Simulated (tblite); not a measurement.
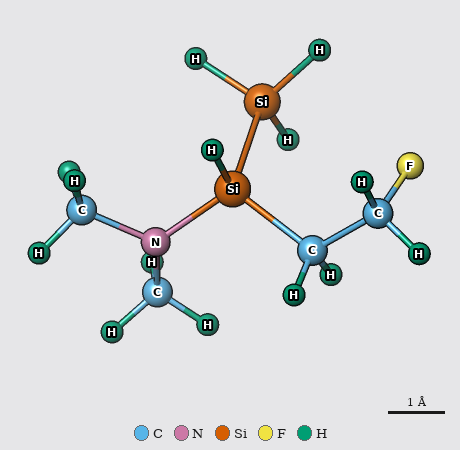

C4H14FNSi2, before the relaxation. The picture is a ball-and-stick view, seen at a tilt.

All numbers below come from GFN2-xTB geometry optimisation, gas phase (tblite).

```xyz
22

C    -1.7738    0.3429   -1.4148
N    -1.2475   -0.6442   -0.4840
C    -2.3610   -1.3060    0.2124
Si    0.2560   -0.3666    0.3623
Si    0.1458    1.4177    1.8633
C     1.6314   -0.1153   -0.8679
C     3.0379   -0.1715   -0.2867
F     3.2452    0.9214    0.5067
H    -2.5394   -0.1015   -2.0642
H    -2.2353    1.1951   -0.8829
H    -1.0055    0.7284   -2.0835
H    -2.8766   -0.6206    0.9038
H    -3.1153   -1.6697   -0.5011
H    -2.0335   -2.1811    0.7736
H     0.5186   -1.6198    1.1230
H    -0.0145    2.6954    1.1144
H    -1.0398    1.2640    2.7440
H     1.3562    1.4841    2.7168
H     1.4947    0.8573   -1.3517
H     1.5557   -0.8851   -1.6323
H     3.7823   -0.1382   -1.0762
H     3.2078   -1.0673    0.3242
```

Q: Where does the relaxation end?

A: H22 moves most after the best rigid fit: 0.43 Å. By element the largest moves are H 0.43 Å, F 0.40 Å, C 0.18 Å, Si 0.10 Å, N 0.05 Å. Some distances before and after: Si4–C6 1.862 → 1.915 Å, N2–C3 1.471 → 1.440 Å, Si5–H18 1.483 → 1.462 Å, Si5–H16 1.490 → 1.470 Å. Bond angles that change, for instance: Si5–Si4–H15 108.8° → 114.5°, Si4–C6–C7 115.2° → 110.3°, N2–Si4–C6 109.7° → 105.3°. Over 109 geometry steps the energy falls by 19.3 kJ/mol.

History of the run:

| step | E − E(0), kJ/mol |
| --- | --- |
| 0 | 0.00 |
| 1 | -5.57 |
| 2 | -8.80 |
| 3 | -10.32 |
| 4 | -11.28 |
| 5 | -12.14 |
| 6 | -12.98 |
| 7 | -13.73 |
| 8 | -14.35 |
| 9 | -14.84 |
| 10 | -15.27 |
| 15 | -16.61 |
| 20 | -17.10 |
| 26 | -17.46 |
| 31 | -17.64 |
| 36 | -17.84 |
| 41 | -18.08 |
| 46 | -18.24 |
| 52 | -18.33 |
| 57 | -18.41 |
| 62 | -18.51 |
| 67 | -18.66 |
| 73 | -18.89 |
| 78 | -19.03 |
| 83 | -19.09 |
| 88 | -19.12 |
| 93 | -19.16 |
| 99 | -19.20 |
| 104 | -19.24 |
| 109 | -19.25 |

Final geometry:

```xyz
22

C    -1.7122    0.1963   -1.5014
N    -1.2374   -0.6523   -0.4358
C    -2.3259   -1.2378    0.3031
Si    0.2313   -0.3024    0.4180
Si    0.1688    1.4368    1.9591
C     1.5443    0.0111   -0.9397
C     2.9340   -0.2074   -0.3849
F     3.1463    0.5932    0.7187
H    -2.3260   -0.3900   -2.1915
H    -2.3244    1.0260   -1.1251
H    -0.8695    0.6067   -2.0503
H    -2.9388   -0.4788    0.8057
H    -2.9715   -1.8041   -0.3727
H    -1.9297   -1.9125    1.0564
H     0.5482   -1.6245    0.9976
H     0.3078    2.7620    1.3380
H    -1.1303    1.4741    2.6521
H     1.1872    1.3401    3.0038
H     1.4811    1.0321   -1.3174
H     1.4163   -0.6603   -1.7874
H     3.7217    0.0499   -1.1023
H     3.0683   -1.2384   -0.0448
```

The end point in the same view:

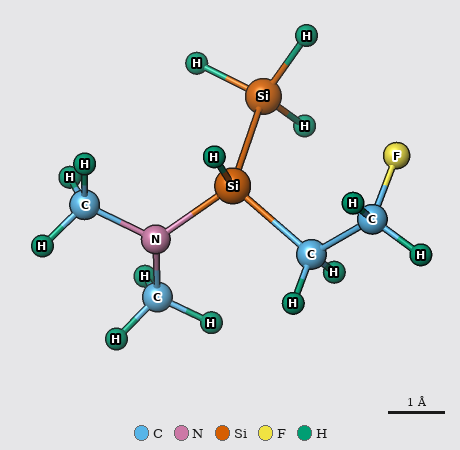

Timing: the GFN2-xTB geometry optimisation behind this (22 atoms in its input) needed 1.1 s on one thread of Arm Neoverse V1, with a peak memory of 0.18 GiB. The host was shared with other jobs.
